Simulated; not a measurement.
LaS

```xyz
6
Lattice="2.9982 0.0000 -2.9982 -2.9982 2.9982 0.0000 6.5678 6.5678 6.5678" Properties=species:S:1:pos:R:3 pbc="T T T"
La    0.0952    3.0934    0.0953
La    3.2839    3.2839    3.2839
La    6.4725    6.4725    3.4743
S     0.0000    0.0000    0.0000
S     3.1887    3.1886    0.1905
S     3.3791    6.3773    3.3792
```

Space group R-3m; a generated structure, not necessarily the stable one; built by placing these elements on a known structure type; computed pressure about −8 GPa in this cell; computed without spin polarisation.

All numbers below come from an electronic-structure code, DFT PBE, scalar-relativistic, plane waves, PAW.

Core electrons are frozen (PAW), and the valence fields are smoothed inside the atomic spheres.

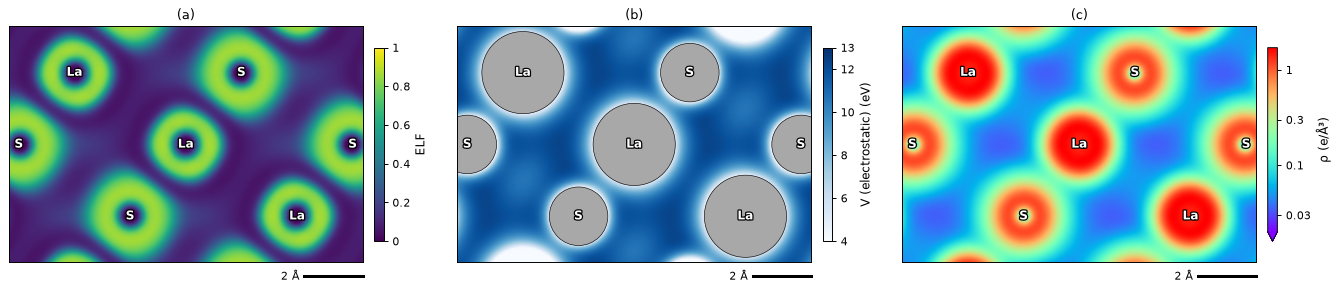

Figure 1. (a) electron localisation function; (b) electrostatic potential (local pseudopotential plus Hartree) felt by an electron; (c) valence pseudo-density on the (110) plane of the conventional cell. Grey discs cover the atomic cores in the potential map.

Question: What do the fields say about this system?

Answer: Atoms in the plane: La and S. La–S (3.10 Å): the density is about 0.18 e/Å³ at the midpoint; the ELF peaks at about 0.85 in the valence shell of S, 0.9 Å from its nucleus, and drops to about 0.10 between the two atoms: no shared electron pair shows on this line. Between the atoms the lowest density in this plane is 0.03 e/Å³. The features right at La lie inside the PAW spheres, where the map follows smoothed inner orbitals and isn't to be read closely. Outside the cores the potential energy rises away from the atoms and is highest about 2.5 Å from the nearest atoms; its zero is arbitrary.

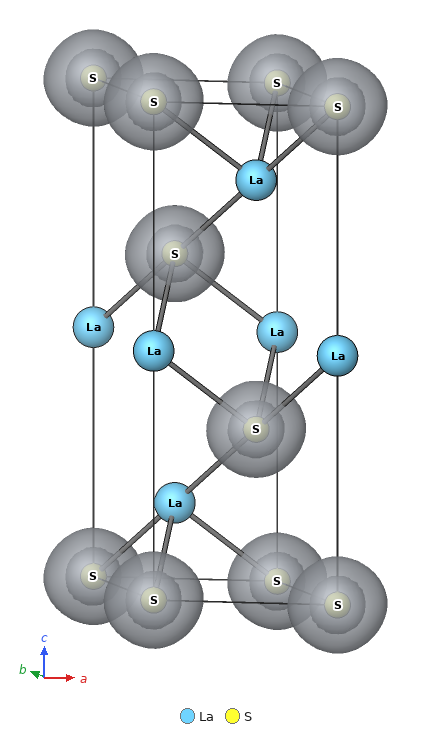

Figure 2. Isosurface of the electron localisation function at 0.8 (grey), seen at an oblique angle. Core shells and regions of very low density are left out. Sticks mark near contacts.

Question: Where are the electrons localised?

Answer: The ELF exceeds this value in three regions wrapped around S (the valence shell of each), counted in one cell of 6 atoms. Any copies at cell faces, edges or corners count once.

Question: Does the calculation give a band gap?

Answer: It is metallic or semimetallic at this level of theory: no gap opens.

Time and hardware: the PBE single point behind this (2 atoms in its input) needed 9.1 s on 2 threads of Arm Neoverse V1, with a peak memory of 0.5 GiB. Command: `dft run input.yaml --threads 2 --pin off --max-ram 5120MiB --backend cpu --events-out ev --progress --plain --runs-dir out`. The host was shared, so the time is rough. The program was a development build.
